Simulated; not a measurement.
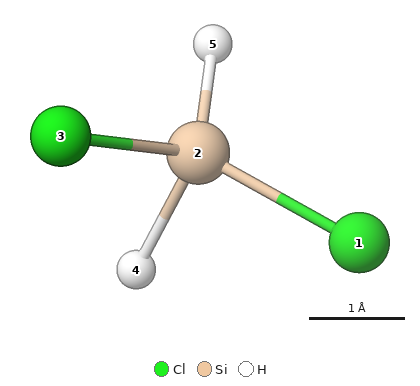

The input geometry (ball-and-stick view, seen at a tilt; atoms are numbered from 1 in the order of the input). Bond lengths as drawn: Cl–Si 2.01 Å and H–Si 1.48 to 1.60 Å.

Single-point calculation, with input and output: SiH2Cl2 (charge +1)

System: SiH2Cl2, charge +1, multiplicity 2.
Method: wB97M-V/def2-TZVP, UKS.

The geometry was optimised with PBE0/def2-SVP.

### Log
```
Functional definition: wB97M-V
  name "wB97M-V"
  parameter omega = 0.3/bohr
  parameter cx = 0.15
  parameter cx01 = 1.007
  parameter cx10 = 0.259
  parameter css00 = 0.443
  parameter css04 = -1.437
  parameter css10 = -4.535
  parameter css20 = -3.390
  parameter css43 = 4.278
  parameter cos00 = 1.000
  parameter cos10 = 1.358
  parameter cos20 = 2.924
  parameter cos21 = -8.812
  parameter cos60 = -1.390
  parameter cos61 = 9.142
  parameter b = 6.0
  parameter c = 0.01
  gx(w, u) = 1 - cx + cx01*u + cx10*w
  gss(w, u) = css00 + css04*u^4 + css10*w + css20*w^2 + css43*w^4*u^3
  gos(w, u) = cos00 + cos10*w + (cos20 + cos21*u)*w^2 + (cos60 + cos61*u)*w^6
  exchange = spin_sum(e_x_unif_sr(omega)*gx(b97_w, b97_u_x)) + cx*exact_x_sr(omega) + exact_x_lr(omega)
  correlation = spin_sum(e_c_pw_mod_same_spin*gss(b97_w, b97_u_same))
      + integral(e_c_pw_mod_opposite_spin*gos(b97_w_opposite, b97_u_opposite)) + vv10(b, c)
866 factors; their error is unknown
176 factors; integrals over basis functions are off by at most 3.2e-5 eV
mean field evaluation 1: about -32944.1770 eV, gradient 1.8e1 eV
mean field evaluation 2: about -32944.8748 eV, gradient 1.6e1 eV
mean field evaluation 4: about -32945.8652 eV, gradient 6.4e-1 eV
mean field evaluation 8: about -32945.8813 eV, gradient 7.7e-2 eV
mean field evaluation 16: about -32945.9428 eV, gradient 1.5e-3 eV
mean field evaluation 32: about -32944.8258 eV, gradient 7.2e0 eV
mean field -32945.94280923 eV, -1210.7410666772 hartree, gradient 3.6e-5 eV, S^2 0.757996; 6 other end points of the search recorded, 0 dependent functions left out
reference -32945.94284877 eV, -1210.7410681301 hartree; 25, 24 occupied and 98, 99 virtual orbitals, 866 factors
Total energy: -32945.94284877 eV, -1210.7410681301 hartree
```

The run was set up as follows.

### Input
```yaml
crystal:
  periodic: [false, false, false]
  atoms:
    - {symbol: Cl, position_ang: [-1.021763, -0.532452, 1.591706]}
    - {symbol: Si, position_ang: [0.128995, 0.103128, 0.065254]}
    - {symbol: Cl, position_ang: [-0.777888, 1.105032, -1.428741]}
    - {symbol: H, position_ang: [0.222002, -1.303148, -0.689643]}
    - {symbol: H, position_ang: [1.498653, 0.553540, 0.420024]}
basis:
  gaussian:
    orbitals: def2-TZVP
total_charge: 1
magnetization:
  spin_polarized: true
  initial_magnetization: 1
hamiltonian:
  xc: {name: wB97M-V}
```

Command:
```bash
dft run in.yaml --threads 1 --pin off --max-ram 3480MiB --events-out events.jsonl --progress --plain --runs-dir runs
```

### Key numbers

| quantity | value |
| --- | --- |
| outcome | converged |
| total energy | −1210.741068 hartree |
| basis functions | 123 |
| ⟨S²⟩ | 0.758 |
| SCF solution under orbital rotations | stable |
| hardware | 1 thread of Arm Neoverse V2, 112 GiB of memory available, shared host |
| wall time | 32 s |
| peak memory | 0.44 GiB |
